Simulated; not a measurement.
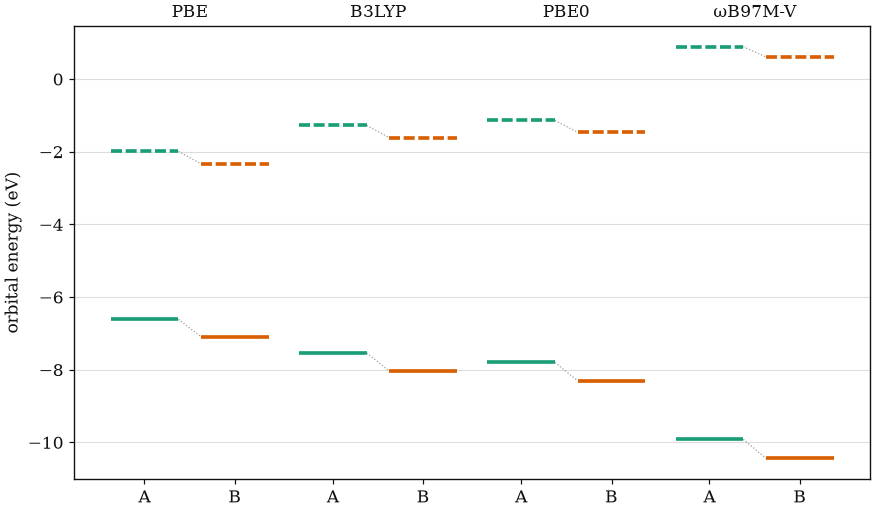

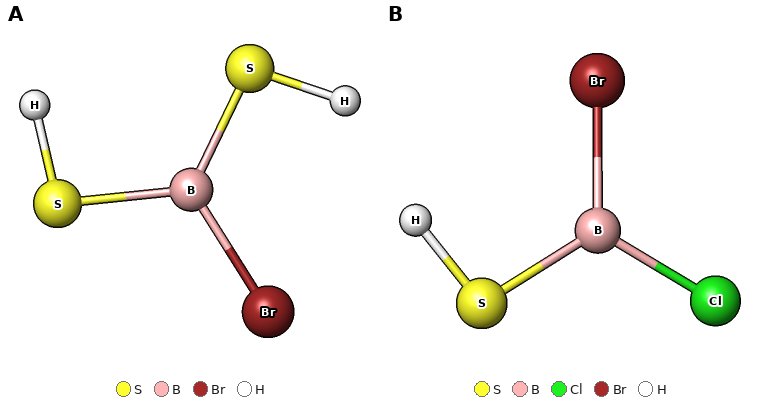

One change: A, BH₂S₂Br (SMILES SB(S)Br), becomes B, BHSBrCl (SMILES SB(Cl)Br). SH on B is replaced by Cl. HOMO (solid) and LUMO (dashed) computed in def2-TZVPP at PBE0-D4/def2-TZVP geometries, both minima by their frequencies, gas phase. Empty levels above zero depend strongly on the basis.

> What does the change do to HOMO and LUMO?

PBE: the HOMO falls by 0.48 eV, the LUMO falls by 0.34 eV, and the separation goes from 4.62 to 4.76 eV. B3LYP: the HOMO falls by 0.50 eV, the LUMO falls by 0.33 eV, and the separation goes from 6.26 to 6.43 eV. PBE0: the HOMO falls by 0.51 eV, the LUMO falls by 0.33 eV, and the separation goes from 6.66 to 6.84 eV. ωB97M-V: the HOMO falls by 0.52 eV, the LUMO falls by 0.29 eV, and the separation goes from 10.81 to 11.04 eV.

> Do the functionals agree on the effect?

They agree on the direction for both levels; the HOMO shift lies between −0.52 and −0.48 eV and the LUMO shift between −0.34 and −0.29 eV, while the separations themselves differ by up to 6.3 eV between functionals.
